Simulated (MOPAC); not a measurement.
# BH2F (SMILES BF): MNDO

What is the vertical ionisation energy of BH2F at MNDO? 

Program for the calculation: MOPAC 23.2.5.

4 further runs of the same task are left out: 4 set aside as unsound or not needed.

## 1. The system as given

The species is BH2F (4 atoms), meant as a singlet with charge 0. SMILES: `BF`. The shape was relaxed beforehand at MNDO.

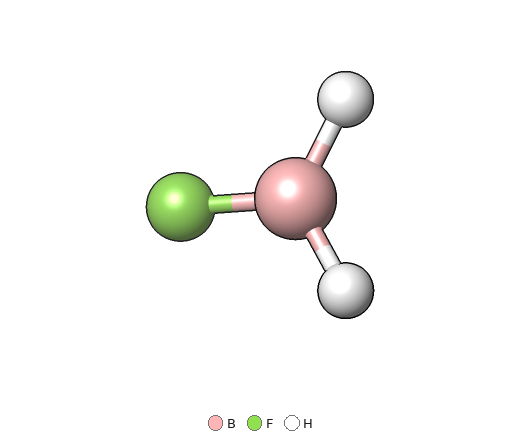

Viewed from a chosen angle; boron pink, fluorine green, hydrogen white.

## 2. Vibrational wavenumbers at MNDO

job.mop reads:

```
MNDO THERMO FORCE SINGLET AUX(PRECISION=6) T=10M THREADS=1
MNDO frequencies
BF
B     -0.014543 +1     0.003599 +1    -0.029802 +1
F      1.052720 +1    -0.295859 +1     0.650452 +1
H     -0.994061 +1    -0.611854 +1     0.150957 +1
H      0.033405 +1     0.880293 +1    -0.804424 +1
```

Run with:

```sh
$ mopac job.mop
```

job.out:

```text
MOPAC v23.2.5
MNDO CALCULATION RESULTS
[...]
           Empirical Formula: H2 B F  =     4 atoms
      MOLECULAR POINT GROUP   :   C2v
[...]
 DIPOLE           X         Y         Z       TOTAL
 POINT-CHG.    -0.776    -0.000    -0.000     0.776
 HYBRID         0.142     0.000    -0.000     0.142
 SUM           -0.635    -0.000    -0.000     0.635
          GRADIENT NORM =   0.05435
[...]
          ZERO POINT ENERGY      15.923 KCAL/MOL
[...]
 FREQUENCY          1113.32         B 1 -- H 3         +42.5% ( 80.8%)     12.1%
[...]
 FREQUENCY          1176.32         B 1 -- H 4         +45.3% ( 63.0%)      0.0%
[...]
 FREQUENCY          1344.66         B 1 -- H 4         +46.8% ( 57.9%)      0.0%
[...]
 FREQUENCY          1683.92         B 1 -- F 2         +51.8% ( 99.5%)    100.0%
[...]
 FREQUENCY          2877.78         B 1 -- H 3         +49.3% ( 70.6%)     93.7%
[...]
 FREQUENCY          2942.13         B 1 -- H 4         +49.2% ( 71.7%)     97.9%
[...]
   TEMP. (K)   PARTITION FUNCTION   H.O.F.    ENTHALPY  HEAT CAPACITY ENTROPY
                                   KCAL/MOL   CAL/MOLE    CAL/K/MOL  CAL/K/MOL
 298.00  VIB.     0.1010D+01                    33.5990     0.6554     0.1324
         ROT.     0.9078D+03                   888.2803     2.9808    16.5158
         INT.     0.9168D+03                   921.8793     3.6362    16.6481
         TRA.     0.1736D+27                  1480.4672     4.9680    36.3029
         TOT.                      -85.901    2402.3465     8.6042    52.9510
 200.00  VIB.     0.1001D+01                     2.0377     0.0858     0.0114
         ROT.     0.4991D+03                   596.1613     2.9808    15.3271
[...]
           FORCE CONSTANT IN CARTESIAN COORDINATES (Millidynes/A)
    ATOM   CHEMICAL       X               Y               Z
   NUMBER   SYMBOL  FORCE CONSTANT  FORCE CONSTANT  FORCE CONSTANT
      1       B       13.647546        7.908195        2.416627
      2       F       11.928365        0.860898        0.225828
      3       H        1.796842        3.634969        0.294116
      4       H        1.796808        3.635003        0.294116
[...]
 * JOB ENDED NORMALLY *
[...]
```

Run time: 0.04 s. Hardware: 1 thread of Arm Neoverse V1, shared host.

## 3. The doublet cation: the energy at MNDO

run.mop reads:

```
MNDO DOUBLET CHARGE=1 DISP 1SCF AUX(PRECISION=9) THREADS=1


B     -0.014543 +1     0.003599 +1    -0.029802 +1
F      1.052720 +1    -0.295859 +1     0.650452 +1
H     -0.994061 +1    -0.611854 +1     0.150957 +1
H      0.033405 +1     0.880293 +1    -0.804424 +1
```

Run with:

```sh
$ mopac run.mop
```

run.out, cut to the lines that bear on the results:

```text
MOPAC v23.2.5
MNDO CALCULATION RESULTS
[...]
           Empirical Formula: H2 B F  =     4 atoms
      MOLECULAR POINT GROUP   :   C2v
[...]
     SCF FIELD WAS ACHIEVED
[...]
                              SUM =        200.68297 KCAL/MOL = FINAL HEAT OF FORMATION
          TOTAL ENERGY            =       -567.33222 EV
          ELECTRONIC ENERGY       =       -907.53623 EV
          CORE-CORE REPULSION     =        340.20402 EV
          COSMO AREA              =         63.39 SQUARE ANGSTROMS
          COSMO VOLUME            =         45.45 CUBIC ANGSTROMS
          IONIZATION POTENTIAL    =         21.173101 EV
          ALPHA SOMO LUMO (EV)    =        -21.173 -6.498
          BETA  SOMO LUMO (EV)    =        -24.383-12.277
          NO. OF ALPHA ELECTRONS  =          6
          NO. OF BETA  ELECTRONS  =          5
          MOLECULAR WEIGHT        =         31.8242         POINT GROUP:  C2v
[...]
                             CARTESIAN COORDINATES
   1    B       -0.014543000     0.003599000    -0.029802000
   2    F        1.052720000    -0.295859000     0.650452000
   3    H       -0.994061000    -0.611854000     0.150957000
   4    H        0.033405000     0.880293000    -0.804424000
           Empirical Formula: H2 B F  =     4 atoms
      MOLECULAR POINT GROUP   :   C2v
[...]
              NET ATOMIC CHARGES AND DIPOLE CONTRIBUTIONS
  ATOM NO.   TYPE          CHARGE      No. of ELECS.   s-Pop       p-Pop
    1          B           0.390564        2.6094     1.23400     1.37544
    2          F           0.092549        6.9075     1.82437     5.08308
    3          H           0.258439        0.7416     0.74156
    4          H           0.258447        0.7416     0.74155
 DIPOLE           X         Y         Z       TOTAL
 POINT-CHG.    -3.601     1.010    -2.295     4.388
 HYBRID         0.296    -0.083     0.189     0.361
 SUM           -3.304     0.927    -2.106     4.026
[...]
                    (S**2)  =    0.760536
[...]
 * JOB ENDED NORMALLY *
[...]
```

Run time: 0.02 s. Hardware: 1 thread of Arm Neoverse V1, shared host.

## 4. Outcome

At MNDO:

| quantity | value |
| --- | --- |
| run 2, MNDO: heat of formation | -85.9 kcal/mol |
| run 2, MNDO: lowest harmonic wavenumber | 1113 cm⁻¹ |
| run 2, MNDO: highest harmonic wavenumber | 2942 cm⁻¹ |
| run 2, MNDO: zero-point energy | 66.6 kJ/mol |
| doublet cation: total energy | -20.84907 Eh |
| doublet cation: HOMO energy (over α and β) | -21.17 eV |
| doublet cation: heat of formation | 200.7 kcal/mol |
| doublet cation: ⟨S²⟩ | 0.761 |
| vertical ionisation energy (to the doublet cation) | 12.427 eV |

What this shows: The vertical ionisation energy comes to 12.43 eV (287 kcal/mol). All 6 modes (run 2, MNDO) are real, so the shape is a minimum at this level.
